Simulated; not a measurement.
## Run report: C2H6OSi, single-point calculation

- system: C2H6OSi, SMILES C=C(O)[SiH3]
- method: RKS CAM-B3LYP-d3bjatm/STO-3G

The geometry comes from this level: PBE0-D4/def2-TZVP.

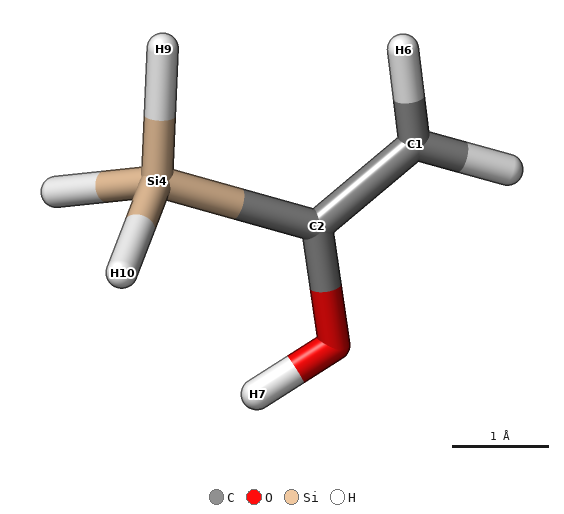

**Figure 1.** The structure (stick view, seen at a tilt; atoms are numbered from 1 in the order of the input).

**What the run reported**

| quantity | value |
| --- | --- |
| outcome | refused by the program |
| hardware | 2 threads of Arm Neoverse V2, 23 GiB of memory available, shared host |

A setting was made wrong on purpose: key. The program refused the input: “YAML parse error: error: line 17 column 1: unknown field `charge`, expected one of crystal, accuracy, basis, kpoints, hamiltonian, magnetization, projection, total_charge, correlation, batch, efield, external_charges, scf, relax, neb, saddle, md, ramp, phonons, dielectric, real_time, elastic, magnetic_configurations, …”

**Input file**
```yaml
crystal:
  periodic: [false, false, false]
  atoms:
    - {symbol: C, position_ang: [-0.939044, 1.131296, -0.643462]}
    - {symbol: C, position_ang: [0.001681, 0.194624, -0.537780]}
    - {symbol: O, position_ang: [0.749247, -0.123622, -1.638457]}
    - {symbol: Si, position_ang: [0.313897, -0.687700, 1.086534]}
    - {symbol: H, position_ang: [-1.122355, 1.644331, -1.582027]}
    - {symbol: H, position_ang: [-1.541733, 1.398880, 0.213197]}
    - {symbol: H, position_ang: [1.387180, -0.808634, -1.427167]}
    - {symbol: H, position_ang: [0.125754, -2.154021, 0.906376]}
    - {symbol: H, position_ang: [-0.617456, -0.169577, 2.115694]}
    - {symbol: H, position_ang: [1.725930, -0.476678, 1.510193]}
basis:
  gaussian: {orbitals: STO-3G, final_grid: {core_spheres: 20, valence_spheres: 16, degree: 47}}
hamiltonian: {xc: {name: CAM-B3LYP}, dispersion: d3bjatm}
charge: 1
output: {forces: true}
```

Command:
```bash
dft run in.yaml --threads 2 --pin off --events-out ev --progress --plain --max-ram 4352MiB
```

**Log**
```
Error: YAML parse error: error: line 17 column 1: unknown field `charge`, expected one of crystal, accuracy, basis, kpoints, hamiltonian, magnetization, projection, total_charge, correlation, batch, efield, external_charges, scf, relax, neb, saddle, md, ramp, phonons, dielectric, real_time, elastic, magnetic_configurations, gw, evaluate, workflow, output, checkpoint, execution
  --> <input>:17:1
   |
15 |   gaussian: {orbitals: STO-3G, final_grid: {core_spheres: 20, val…
16 | hamiltonian: {xc: {name: CAM-B3LYP}, dispersion: d3bjatm}
17 | charge: 1
   | ^ unknown field `charge`, expected one of crystal, accuracy, basis, kpoints, hamiltonian, magnetization, projection, total_charge, correlation, batch, efield, external_charges, scf, relax, neb, saddle, md, ramp, phonons, dielectric, real_time, elastic, magnetic_configurations, gw, evaluate, workflow, output, checkpoint, execution
18 | output: {forces: true}
   |
```

Run time: the run behind this (10 atoms in its input) lasted 0.05 s of wall time on 2 threads of Arm Neoverse V2. The machine was shared, so the time is rough. The program was a development build.
